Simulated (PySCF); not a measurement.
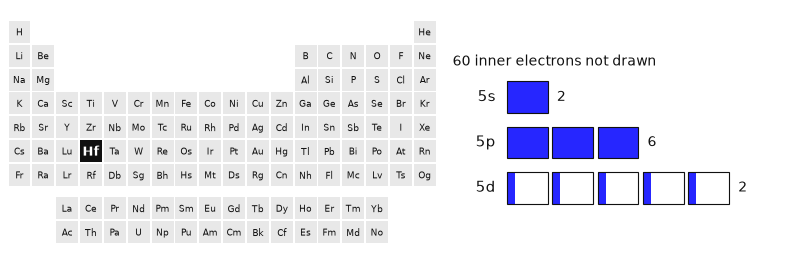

Left, the place of hafnium in the periodic table; right, the outer shells of the nominal configuration: a box for each of the 2l + 1 orbitals, shaded by the share of the shell that is filled, with the electron count at the right.

**Hf²⁺: atomic calculation**

System: Hf²⁺, configuration 1s2 2s2 2p6 3s2 3p6 3d10 4s2 4p6 4d10 4f14 5s2 5p6 5d2, multiplicity 3.
Method: unrestricted wB97X-V, aug-cc-pwCVTZ-PP with ECP60, scalar-relativistic core potential (PySCF).

## Input file
```python
from pyscf import gto, scf, dft, mp, cc
mol = gto.M(atom="Hf 0 0 0", charge=2, spin=2, symmetry="D2h",
            basis="aug-cc-pwCVTZ-PP",
            ecp="aug-cc-pwCVTZ-PP")
mf = dft.UKS(mol, xc="WB97X_V")
mf.irrep_nelec = {'Ag': (2, 1), 'B1g': (1, 0), 'B1u': (1, 1), 'B2u': (1, 1), 'B3u': (1, 1)}
mf.kernel()
```

The script is an equivalent of what the driver set up; the driver started from orbitals of its own, so the log can be shorter than this script's would be, and it computed the properties (radii, ⟨L²⟩, response) afterwards. It held the occupations shell by shell, which the script's counts by irreducible representation don't always enforce.

Hardware: 1 CPU thread, shared host.

## The program's output (extracts)
```
damping factor = 0
level_shift factor = 0
DIIS = <class 'pyscf.scf.diis.CDIIS'>
diis_start_cycle = 1
diis_space = 10
diis_damp = 0
SCF conv_tol = 1e-09
SCF conv_tol_grad = None
number electrons alpha = 6  beta = 4
XC functionals = WB97X_V
    N. Mardirossian and M. Head-Gordon.,  Phys. Chem. Chem. Phys. 16, 9904-9924 (2014)
NLC functional = WB97X_V
cycle= 1 E= -47.6417238360342  delta_E= -0.00303  |g|= 0.0145  |ddm|= 0.169
cycle= 2 E= -47.6418068777788  delta_E= -8.3e-05  |g|= 0.00294  |ddm|= 0.0154
cycle= 3 E= -47.6418100159537  delta_E= -3.14e-06  |g|= 0.000544  |ddm|= 0.00438
cycle= 4 E= -47.6418101639524  delta_E= -1.48e-07  |g|= 3.78e-05  |ddm|= 0.000657
cycle= 5 E= -47.6418101659472  delta_E= -1.99e-09  |g|= 1.06e-05  |ddm|= 8.25e-05
cycle= 6 E= -47.6418101668237  delta_E= -8.76e-10  |g|= 1.02e-05  |ddm|= 4.89e-05
converged SCF energy = -47.6418101668237  <S^2> = 2.0010401  2S+1 = 3.0006933
```

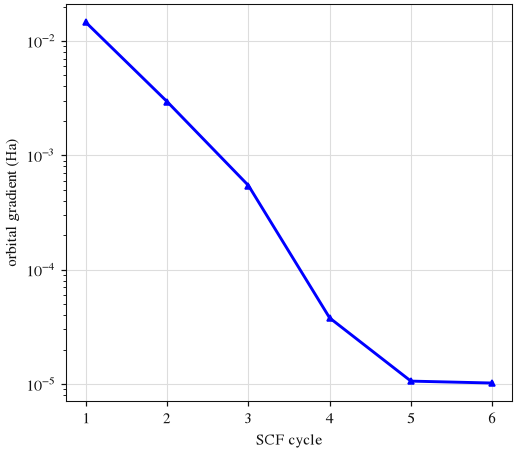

Convergence: orbital gradient against the SCF cycle. The residual falls almost steadily, with no more than small rises or pauses. It goes from 0.015 to 1.0×10⁻⁵ in 6 steps.

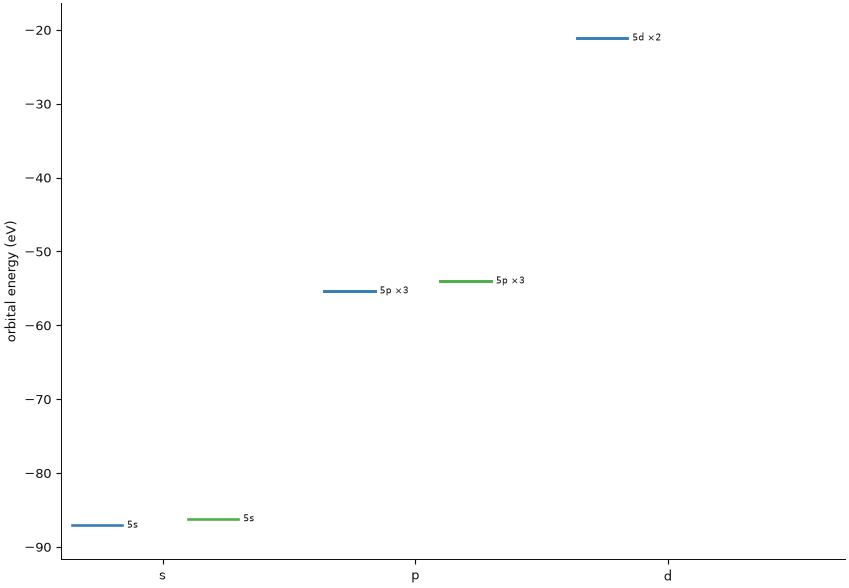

Orbital energies of the mean field, from the top down to −87.1 eV, by angular momentum, α spin at the left of each column and β at the right; ×n counts the orbitals under one label. The highest filled orbital is 5d α at −21.1 eV, the lowest empty one s α at −14.1 eV.

## Results in brief

- outcome: converged
- total energy (valence electrons, under a core potential): −47.641810 hartree
- ⟨S²⟩: 2.001
- ⟨L²⟩: 12.01
- SCF iterations: 6
- CPU time: 7.6 s (integrals apart)
